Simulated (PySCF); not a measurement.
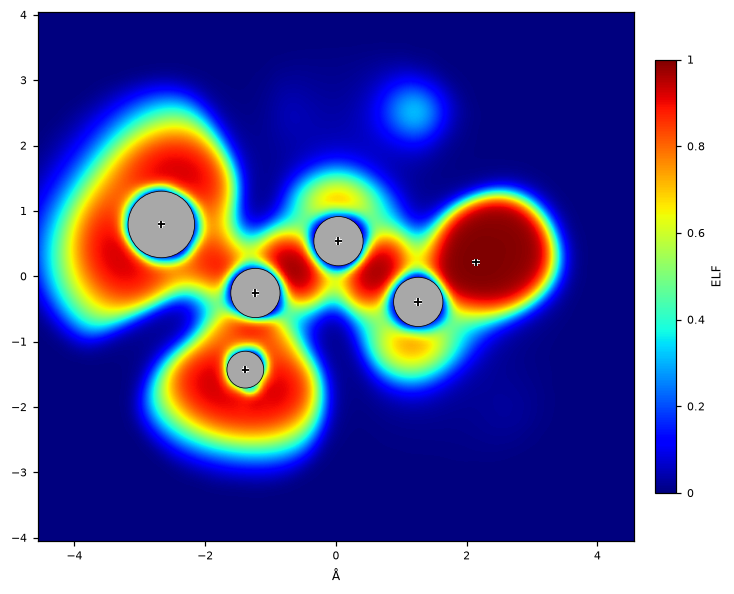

The ELF on a plane through atoms (crosses mark nuclei in the plane; grey discs cover the cores).

Theory: PBE0/pcSseg-1, SCF density, gas phase, non-relativistic (PySCF).

Candidates:
A. C7H11ClO (SMILES O=C(Cl)C1CCCCC1)
B. C7H16P2 (SMILES C/C=C/PP(C)CCC)
C. C5H7Cl (SMILES C[C@]1(Cl)C=CC1)

**Which system is this?**

Candidate A: C7H11ClO on the plane of atoms C2, C4 and C9, which holds O, C, Cl and H. C–O (1.18 Å): the ELF peaks at about 0.85 between the atoms; a multiple bond. C–C (1.50 Å): the ELF peaks at about 0.95 between the atoms (a covalent bond).

Time and hardware: 3 timed runs behind this (PBE0/pcSseg-1 NMR shielding; inputs of 13 to 25 atoms) needed 50 s to 3.4 min of wall time each, on one thread (processor not recorded).
